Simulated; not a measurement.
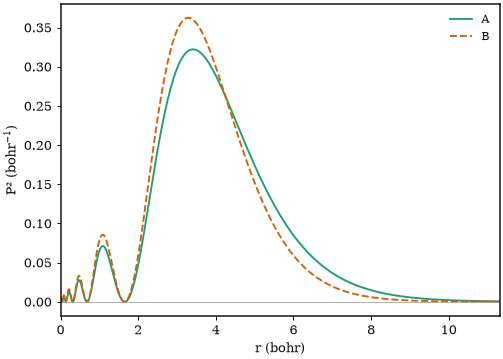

Two charge states of einsteinium were computed: Es in [Rn] 5f9 7s2 7p2 (open shells shared over both j by 2j + 1); Es⁺ in [Rn] 5f9 7s2 7p1 (open shells shared over both j by 2j + 1). Theory: Dirac Kohn-Sham, LDA (Slater exchange, Perdew-Wang correlation), spin-unpolarised, spherical densities, finite nucleus (computed with the in-house radial solver).

The plot shows P² of the 7p1/2 orbital in both runs (large components where relativistic).

Assign A and B.

Answer. A is Es in [Rn] 5f9 7s2 7p2 (open shells shared over both j by 2j + 1) (⟨r⟩ = 4.04 bohr, eigenvalue −3.95 eV); B is Es⁺ in [Rn] 5f9 7s2 7p1 (open shells shared over both j by 2j + 1) (⟨r⟩ = 3.74 bohr, eigenvalue −8.84 eV). Fewer electrons screen less, so the orbital shrinks.

Cost: of two timed runs behind this, the shorter took 0.21 s of wall time and the longer 0.22 s, on one thread (processor not recorded).
